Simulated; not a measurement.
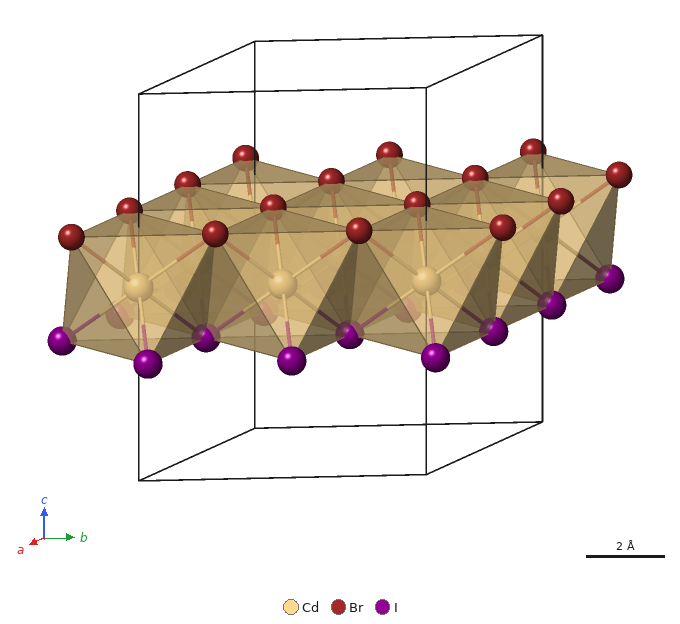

Fig. 1: The input geometry (polyhedral view of the 2 × 2 repeat of the cell, with the vacuum cut short, seen slightly off an axis; polyhedra are completed across the faces of the cell). An atom can appear more than once, as a periodic image.

CdIBr: geometry relaxation (part 1 of 2)

System: CdIBr (slab, 3 atoms in the cell).
Method: DFT PBE+D3(BJ), scalar-relativistic, plane waves, PAW, no spin polarisation.

It belongs to a series of runs on one base structure; here: sheet relaxed with its cell in the plane.

**The input**
```yaml
crystal:
  lattice:
    - [3.72352224, 0.0, 0.0]
    - [-1.86176112, 3.22466485, 0.0]
    - [0.0, 0.0, 23.1581466275]
  atoms:
    - { symbol: Cd, position: [0.0, 0.0, 0.5] }
    - { symbol: Br, position: [0.33333333, 0.66666667, 0.5681865151] }
    - { symbol: I, position: [0.66666667, 0.33333333, 0.4318134849] }
basis:
  ecutwfc: 420.0
  fft_grid_basis: typed
kpoints:
  mp_grid: { grid: [12, 12, 1] }
hamiltonian:
  xc: pbe
  dispersion: d3bj
  pseudopotentials: { kind: paw }
scf:
  occupations: { method: gaussian, width: 0.05 }
output:
  forces: true
  eigenvalues: true
  stress: true
efield:
  axis: 3
  dipole_correction: true
  ramp_width: 0.04
relax:
  adjacent_minimum: "off"
  f_tol: 0.02
  max_steps: 60
  cell: { fix: [c, alpha, beta], stress_tol: 0.05 }
```

Command:
```bash
dft run input.yaml --threads 1 --pin off --max-ram 2211MiB --backend cpu --events-out ev --progress --plain --runs-dir out
```

**What the program printed**
```
Engine: dft, aarch64-unknown-linux-gnu
Pseudopotentials: kind: paw
Pseudopotential: Cd, paw, valence charge 20, recommended cutoff 420 eV (normal), Cd.paw
Pseudopotential: Br, paw, valence charge 7, recommended cutoff 420 eV (normal), Br.paw
Pseudopotential: I, paw, valence charge 17, recommended cutoff 420 eV (normal), I.paw
Functional definition: PBE
  parameter kappa = 0.804
  parameter beta = 0.06672455060314922
  exchange = pbe_x(kappa = kappa, mu = beta*pi^2/3)
  correlation = pbe_c(beta = beta)
Crystal: 3 atoms, lattice volume = 278.062 Å³
Basis set: ecut = 420 eV, 5453 PW (Γ), exchange–correlation on 50×50×320 points (8 copies of the dense FFT grid, shifted against one another)
Bands: 27, of which v1, the nominal top of the filled ones, is band 22 counted from 1 (21 counted from 0)
Symmetry: 6 space group operations
Space group: P3m1 (ITA 156), of the structure as read, at distance tolerance 6.5e-5 Å
k-points: 19 of 144 (time reversal used)
Non-local potential: Cd, projectors of the file, l = 0: 3, l = 1: 2, l = 2: 2, l = 3: 1
Non-local potential: Br, projectors of the file, l = 0: 2, l = 1: 2, l = 2: 2
Non-local potential: I, projectors of the file, l = 0: 2, l = 1: 2, l = 2: 2, l = 3: 2
PAW form: soft (Blöchl's): semilocal exchange-correlation on the pseudo side does not see the compensation charge
PAW one-centre angular grid: Cd, 590 points (default); XC on 64 Gauss nodes
PAW one-centre angular grid: Br, 110 points (default); XC on 64 Gauss nodes
PAW one-centre angular grid: I, 590 points (default); XC on 64 Gauss nodes
Initial density: superposition of atomic densities (neutral atoms: chi_scale 0, normalization atom), corrected by the library's trained network
Initial wavefunctions: pseudopotential atomic-orbital guess
Functional: x = pbe(κ = 0.804, μ = 0.2195149727645171), c = pbe(β = 0.06672455060314922)
SCF iter   1: F=—  HF=-18552.305838 eV  |F-HF|=—  |Δ(HF+E_count)|=         —  Δρ=6.55e-4  dr2=2.03e-3  ethr=1.77e-3  p=-0.038 e·Å  D=-2.48e-2 V/Å  ΔV_dip=0.57 eV  dr2_dipole=4.46e-4  V_vac-E_F(+/−)=4.54/3.97 eV  ⟨swp⟩=15.4  Hψ=3710  notcnv=0
efield: sawtooth ramp at fractional position 0.9800 (placed from the atoms, in the widest stretch of the axis that holds none; the zero of the levels goes with the place), width 0.0400; the density the first Hamiltonian is built on has a dipole p = -0.038 e·Å; the dipole correction subtracts the counter field D = -2.48e-2 V/Å, which shifts the + side's vacuum level by +0.57 eV against the − side's; the planar-averaged density in the ramp window peaks in size at 5.5e-6 e/Å³
preconditioner: auto → Resta (q_TF=auto, 2.007 Å⁻¹)  ε∞=1.9  [insulator: Δε(μ)=2.686 eV  Ē_g=12.268 eV  σ=0.050 eV  W_gap=1.00  n_scr=32 (ndim 8)  ℏωp=11.4 eV  f_vac=0.707  D(μ)=0.00/eV (n_scr^D=0)  ε∞_Penn≈1.9  vacuum switching on, ρ_ref=1.1e-2 e/Å³]
SCF iter   2: F=—  HF=-18552.308842 eV  |F-HF|=—  |Δ(HF+E_count)|=   3.00e-3  Δρ=4.00e-4  dr2=8.03e-4  ethr=4.60e-6  p=-0.050 e·Å  D=-3.28e-2 V/Å  ΔV_dip=0.76 eV  dr2_dipole=4.56e-5  V_vac-E_F(+/−)=4.66/3.90 eV  ⟨swp⟩=3.0  Hψ=1386  notcnv=0  defer=19
SCF iter   3: F=—  HF=-18552.309014 eV  |F-HF|=—  |Δ(HF+E_count)|=   1.72e-4  Δρ=1.90e-4  dr2=1.29e-4  ethr=1.82e-6  p=-0.048 e·Å  D=-3.15e-2 V/Å  ΔV_dip=0.73 eV  dr2_dipole=2.85e-5  V_vac-E_F(+/−)=4.64/3.91 eV  ⟨swp⟩=2.4  Hψ=736  notcnv=0  defer=19
SCF iter   4: F=—  HF=-18552.309178 eV  |F-HF|=—  |Δ(HF+E_count)|=   1.64e-4  Δρ=9.19e-5  dr2=3.40e-5  ethr=2.92e-7  p=-0.051 e·Å  D=-3.32e-2 V/Å  ΔV_dip=0.77 eV  dr2_dipole=1.97e-7  V_vac-E_F(+/−)=4.66/3.89 eV  ⟨swp⟩=2.4  Hψ=784  notcnv=0  defer=19
SCF iter   5: F=—  HF=-18552.309260 eV  |F-HF|=—  |Δ(HF+E_count)|=   8.14e-5  Δρ=4.06e-5  dr2=5.53e-6  ethr=7.72e-8  p=-0.051 e·Å  D=-3.35e-2 V/Å  ΔV_dip=0.78 eV  dr2_dipole=2.70e-9  V_vac-E_F(+/−)=4.66/3.89 eV  ⟨swp⟩=2.1  Hψ=670  notcnv=0  defer=19
SCF iter   6: F=—  HF=-18552.309269 eV  |F-HF|=—  |Δ(HF+E_count)|=   9.47e-6  Δρ=9.85e-6  dr2=4.98e-7  ethr=1.26e-8  p=-0.052 e·Å  D=-3.37e-2 V/Å  ΔV_dip=0.78 eV  dr2_dipole=4.77e-10  V_vac-E_F(+/−)=4.67/3.89 eV  ⟨swp⟩=2.7  Hψ=914  notcnv=0  defer=19
iter 7 did not close the SCF: its close was put off until two iterations running show no level that it waits for move by more than its bar (scf_convergence_deferred on its scf_iter line)
SCF iter   7: F=-18552.309270 eV  HF=-18552.309270 eV  |F-HF|=1.48e-8  |Δ(HF+E_count)|=   5.23e-7  Δρ=2.75e-6  dr2=4.10e-8  ethr=2.27e-10  p=-0.052 e·Å  D=-3.37e-2 V/Å  ΔV_dip=0.78 eV  dr2_dipole=1.41e-10  V_vac-E_F(+/−)=4.67/3.89 eV  ⟨swp⟩=15.5  Hψ=2887  notcnv=0
iter 8 did not close the SCF: its close was put off until two iterations running show no level that it waits for move by more than its bar (scf_convergence_deferred on its scf_iter line)
SCF iter   8: F=-18552.309270 eV  HF=-18552.309270 eV  |F-HF|=2.38e-9  |Δ(HF+E_count)|=   3.90e-9  Δρ=1.25e-6  dr2=3.88e-9  ethr=9.32e-11  p=-0.052 e·Å  D=-3.38e-2 V/Å  ΔV_dip=0.78 eV  dr2_dipole=1.22e-11  V_vac-E_F(+/−)=4.67/3.89 eV  ⟨swp⟩=5.3  Hψ=2227  notcnv=0
SCF iter   9: F=-18552.309270 eV  HF=-18552.309270 eV  |F-HF|=2.67e-9  |Δ(HF+E_count)|=   1.92e-9  Δρ=2.69e-7  dr2=1.87e-10  ethr=8.81e-12  p=-0.052 e·Å  D=-3.38e-2 V/Å  ΔV_dip=0.78 eV  dr2_dipole=7.69e-14  V_vac-E_F(+/−)=4.67/3.89 eV  ⟨swp⟩=3.1  Hψ=1976  notcnv=0
SCF 1 converged in 9 iterations: F = -18552.309270 eV  dr2 = 1.87e-10
  greatest PAW one-centre occupation: 1.000 electrons in one spin orbital (limit 2), on the Cd atom at site 0 (counted from 0), in its partial waves of l = 0
relax step   1: F+E_penalty+E_count = -18552.30926972 eV  Δ(F+E_penalty+E_count) = +0.000e0 eV  max|allowed force component| = 3.136e0 eV/Å  Δτ_max = 0.0000 Å  P = +4.878 GPa  Ω = 278.062 Å³  fix = [c, alpha, beta]  reactions: c +4.141 GPa  (9 SCF iters, dr2 threshold 1.00e-7 eV, accepted)
Crystal: 3 atoms, lattice volume = 286.462 Å³
Basis set: ecut = 420 eV, 5633 PW (Γ), exchange–correlation on 50×50×320 points (8 copies of the dense FFT grid, shifted against one another)
Initial density: handed on by an earlier stage of this run
Initial wavefunctions: those handed on with the density
iter 1 solved again at ethr=3.03e-4 eV; its pass at ethr=3.10e-3 eV (dr2=1.33e-1 eV) is discarded
SCF iter   1: F=—  HF=-18553.053618 eV  |F-HF|=—  |Δ(HF+E_count)|=         —  Δρ=3.59e-3  dr2=1.30e-1  ethr=3.03e-4  p=-0.053 e·Å  D=-3.38e-2 V/Å  ΔV_dip=0.78 eV  dr2_dipole=2.37e-2  V_vac-E_F(+/−)=4.88/4.10 eV  ⟨swp⟩=1.9  Hψ=3313  notcnv=0
efield: sawtooth ramp at fractional position 0.9800 (handed on by an earlier solve), width 0.0400; the density the first Hamiltonian is built on has a dipole p = -0.053 e·Å; the dipole correction subtracts the counter field D = -3.38e-2 V/Å, which shifts the + side's vacuum level by +0.78 eV against the − side's; the planar-averaged density in the ramp window peaks in size at 5.8e-6 e/Å³
preconditioner: auto → Resta (q_TF=auto, 1.997 Å⁻¹)  ε∞=1.9  [insulator: Δε(μ)=2.343 eV  Ē_g=11.825 eV  σ=0.050 eV  W_gap=1.00  n_scr=44 (ndim 8)  ℏωp=11.2 eV  f_vac=0.695  D(μ)=0.00/eV (n_scr^D=0)  ε∞_Penn≈1.9  vacuum switching on, ρ_ref=1.0e-2 e/Å³]
SCF iter   2: F=—  HF=-18553.036520 eV  |F-HF|=—  |Δ(HF+E_count)|=   1.71e-2  Δρ=2.46e-3  dr2=5.98e-2  ethr=2.95e-4  p=0.020 e·Å  D=1.26e-2 V/Å  ΔV_dip=-0.29 eV  dr2_dipole=1.52e-2  V_vac-E_F(+/−)=4.20/4.49 eV  ⟨swp⟩=4.5  Hψ=1446  notcnv=0  defer=15
SCF iter   3: F=—  HF=-18553.025320 eV  |F-HF|=—  |Δ(HF+E_count)|=   1.12e-2  Δρ=1.34e-3  dr2=3.83e-3  ethr=1.36e-4  p=-0.017 e·Å  D=-1.07e-2 V/Å  ΔV_dip=0.25 eV  dr2_dipole=3.46e-5  V_vac-E_F(+/−)=4.51/4.26 eV  ⟨swp⟩=3.3  Hψ=739  notcnv=0  defer=19
SCF iter   4: F=—  HF=-18553.024789 eV  |F-HF|=—  |Δ(HF+E_count)|=   5.32e-4  Δρ=2.52e-4  dr2=1.45e-4  ethr=8.70e-6  p=-0.017 e·Å  D=-1.08e-2 V/Å  ΔV_dip=0.25 eV  dr2_dipole=1.51e-6  V_vac-E_F(+/−)=4.46/4.21 eV  ⟨swp⟩=2.0  Hψ=815  notcnv=0  defer=19
SCF iter   5: F=—  HF=-18553.024858 eV  |F-HF|=—  |Δ(HF+E_count)|=   6.93e-5  Δρ=6.19e-5  dr2=9.12e-6  ethr=3.29e-7  p=-0.017 e·Å  D=-1.08e-2 V/Å  ΔV_dip=0.25 eV  dr2_dipole=1.72e-7  V_vac-E_F(+/−)=4.46/4.21 eV  ⟨swp⟩=2.1  Hψ=758  notcnv=0  defer=19
SCF iter   6: F=—  HF=-18553.024863 eV  |F-HF|=—  |Δ(HF+E_count)|=   5.07e-6  Δρ=1.70e-5  dr2=8.86e-7  ethr=2.07e-8  p=-0.017 e·Å  D=-1.09e-2 V/Å  ΔV_dip=0.25 eV  dr2_dipole=9.23e-8  V_vac-E_F(+/−)=4.46/4.20 eV  ⟨swp⟩=2.0  Hψ=724  notcnv=0  defer=19
SCF iter   7: F=-18553.024864 eV  HF=-18553.024864 eV  |F-HF|=9.15e-9  |Δ(HF+E_count)|=   5.30e-7  Δρ=5.63e-6  dr2=7.48e-8  ethr=6.82e-10  p=-0.017 e·Å  D=-1.10e-2 V/Å  ΔV_dip=0.25 eV  dr2_dipole=9.62e-10  V_vac-E_F(+/−)=4.46/4.20 eV  ⟨swp⟩=12.9  Hψ=2670  notcnv=0
SCF 2 converged in 7 iterations: F = -18553.024864 eV  dr2 = 7.48e-8
[... from here on the iterations of each SCF are left out, up to the last one ...]
relax step   2: F+E_penalty+E_count = -18553.02486355 eV  Δ(F+E_penalty+E_count) = -7.156e-1 eV  max|allowed force component| = 5.972e-1 eV/Å  Δτ_max = 0.1931 Å  P = +2.153 GPa  Ω = 286.462 Å³  energy of the carried Pulay correction = -5.410e-4 eV  fix = [c, alpha, beta]  reactions: c +1.150 GPa  (7 SCF iters, dr2 threshold 3.00e-7 eV, accepted)
Crystal: 3 atoms, lattice volume = 314.587 Å³
Basis set: ecut = 420 eV, 6233 PW (Γ), exchange–correlation on 50×50×320 points (8 copies of the dense FFT grid, shifted against one another)
efield: sawtooth ramp at fractional position 0.9800 (handed on by an earlier solve), width 0.0400; the density the first Hamiltonian is built on has a dipole p = -0.019 e·Å; the dipole correction subtracts the counter field D = -1.10e-2 V/Å, which shifts the + side's vacuum level by +0.25 eV against the − side's; the planar-averaged density in the ramp window peaks in size at 5.0e-6 e/Å³
preconditioner: auto → Resta (q_TF=auto, 1.966 Å⁻¹)  ε∞=1.8  [insulator: Δε(μ)=2.361 eV  Ē_g=11.669 eV  σ=0.050 eV  W_gap=1.00  n_scr=44 (ndim 8)  ℏωp=10.7 eV  f_vac=0.703  D(μ)=0.00/eV (n_scr^D=0)  ε∞_Penn≈1.8  vacuum switching on, ρ_ref=9.9e-3 e/Å³]
the search or the solves at the SCF's close seem to have found levels that the self-consistency loop had missed (the run counts 1). By its estimate they hold under 1e-12 electrons; where the run keeps them, the occupations were computed again with them
SCF 3 converged in 9 iterations: F = -18553.302020 eV  dr2 = 5.38e-11
relax step   3: F+E_penalty+E_count = -18553.30201993 eV  Δ(F+E_penalty+E_count) = -2.772e-1 eV  max|allowed force component| = 3.121e-1 eV/Å  Δτ_max = 0.0467 Å  P = +0.861 GPa  Ω = 314.587 Å³  energy of the carried Pulay correction = -2.177e-3 eV  fix = [c, alpha, beta]  reactions: c +0.463 GPa  (9 SCF iters, dr2 threshold 3.00e-7 eV, accepted)
Crystal: 3 atoms, lattice volume = 334.444 Å³
Basis set: ecut = 420 eV, 6509 PW (Γ), exchange–correlation on 50×50×320 points (8 copies of the dense FFT grid, shifted against one another)
efield: sawtooth ramp at fractional position 0.9800 (handed on by an earlier solve), width 0.0400; the density the first Hamiltonian is built on has a dipole p = -0.018 e·Å; the dipole correction subtracts the counter field D = -9.53e-3 V/Å, which shifts the + side's vacuum level by +0.22 eV against the − side's; the planar-averaged density in the ramp window peaks in size at 4.8e-6 e/Å³
preconditioner: auto → Resta (q_TF=auto, 1.946 Å⁻¹)  ε∞=1.8  [insulator: Δε(μ)=2.503 eV  Ē_g=11.532 eV  σ=0.050 eV  W_gap=1.00  n_scr=44 (ndim 8)  ℏωp=10.4 eV  f_vac=0.706  D(μ)=0.00/eV (n_scr^D=0)  ε∞_Penn≈1.8  vacuum switching on, ρ_ref=9.6e-3 e/Å³]
SCF 4 converged in 8 iterations: F = -18553.371614 eV  dr2 = 5.86e-10
relax step   4: F+E_penalty+E_count = -18553.37161356 eV  Δ(F+E_penalty+E_count) = -6.959e-2 eV  max|allowed force component| = 7.055e-2 eV/Å  Δτ_max = 0.0222 Å  P = +0.171 GPa  Ω = 334.444 Å³  energy of the carried Pulay correction = -3.194e-3 eV  fix = [c, alpha, beta]  reactions: c +0.081 GPa  (8 SCF iters, dr2 threshold 3.00e-7 eV, accepted)
Crystal: 3 atoms, lattice volume = 339.922 Å³
Basis set: ecut = 420 eV, 6557 PW (Γ), exchange–correlation on 50×50×320 points (8 copies of the dense FFT grid, shifted against one another)
efield: sawtooth ramp at fractional position 0.9800 (handed on by an earlier solve), width 0.0400; the density the first Hamiltonian is built on has a dipole p = -0.022 e·Å; the dipole correction subtracts the counter field D = -1.18e-2 V/Å, which shifts the + side's vacuum level by +0.27 eV against the − side's; the planar-averaged density in the ramp window peaks in size at 5.0e-6 e/Å³
preconditioner: auto → Resta (q_TF=auto, 1.940 Å⁻¹)  ε∞=1.8  [insulator: Δε(μ)=2.548 eV  Ē_g=11.503 eV  σ=0.050 eV  W_gap=1.00  n_scr=44 (ndim 8)  ℏωp=10.3 eV  f_vac=0.706  D(μ)=0.00/eV (n_scr^D=0)  ε∞_Penn≈1.8  vacuum switching on, ρ_ref=9.6e-3 e/Å³]
SCF 5 converged in 6 iterations: F = -18553.375061 eV  dr2 = 1.46e-8
relax step   5: F+E_penalty+E_count = -18553.37506076 eV  Δ(F+E_penalty+E_count) = -3.447e-3 eV  max|allowed force component| = 1.234e-2 eV/Å  Δτ_max = 0.0071 Å  P = +0.012 GPa  Ω = 339.922 Å³  energy of the carried Pulay correction = -3.457e-3 eV  fix = [c, alpha, beta]  reactions: c +0.001 GPa  (6 SCF iters, dr2 threshold 3.00e-7 eV, accepted)
Basis set: ecut = 420 eV, 6557 PW (Γ), exchange–correlation on 60×60×320 points (8 copies of the dense FFT grid, shifted against one another)
Initial wavefunctions: pseudopotential atomic-orbital guess (no wavefunctions were taken with the density)
efield: sawtooth ramp at fractional position 0.9800 (handed on by an earlier solve), width 0.0400; the density the first Hamiltonian is built on has a dipole p = -0.024 e·Å; the dipole correction subtracts the counter field D = -1.28e-2 V/Å, which shifts the + side's vacuum level by +0.30 eV against the − side's; the planar-averaged density in the ramp window peaks in size at 5.0e-6 e/Å³
preconditioner: auto → Resta (q_TF=auto, 1.940 Å⁻¹)  ε∞=1.8  [insulator: Δε(μ)=2.558 eV  Ē_g=11.453 eV  σ=0.050 eV  W_gap=1.00  n_scr=44 (ndim 8)  ℏωp=10.3 eV  f_vac=0.706  D(μ)=0.00/eV (n_scr^D=0)  ε∞_Penn≈1.8  vacuum switching on, ρ_ref=9.5e-3 e/Å³]
SCF 6 converged in 10 iterations: F = -18553.380181 eV  dr2 = 2.21e-13
relax step   6: F+E_penalty+E_count = -18553.38018127 eV  Δ(F+E_penalty+E_count) = -5.121e-3 eV  max|allowed force component| = 1.245e-2 eV/Å  Δτ_max = 0.0000 Å  P = +0.042 GPa  Ω = 339.922 Å³  fix = [c, alpha, beta]  reactions: c +0.004 GPa  stress off target by 6.05e-2 GPa on what of the cell is left free  SCF on the basis re-selected at this cell (its energy is not comparable with the rows above)  (10 SCF iters)
basis re-selected at this cell: Δ(F+E_penalty+E_count) = -5.121e-3 eV, ΔP = +0.029 GPa vs the last step (what re-selecting the basis moved, of the pressure what is left beyond the Pulay correction that the steps carried, after the strain that the cell walked since its last selection, with what the two solves' SCF thresholds leave and, on support functions, any second-order correction that the steps lacked; it is no measure of the basis error at this ecutwfc). The dense FFT grid was sized anew with the basis: this SCF ran on 30×30×160 points, the steps before it on 25×25×160, so part of this shift can come from that change (see relax.cell in the input reference). This SCF's stress stands 6.05e-2 GPa from its target on what of the cell is left free (relax.cell.stress_tol is 5.00e-2 GPa) and its largest allowed force component is 1.25e-2 eV/Å (relax.f_tol is 2.00e-2 eV/Å): not within both, so this SCF does not close the relaxation
```

Timing: the run behind this (3 atoms in its input) needed 4.5 min on one thread of Arm Neoverse N1, with a peak memory of 0.55 GiB. The host was shared, so the time is rough. The program was a development build.
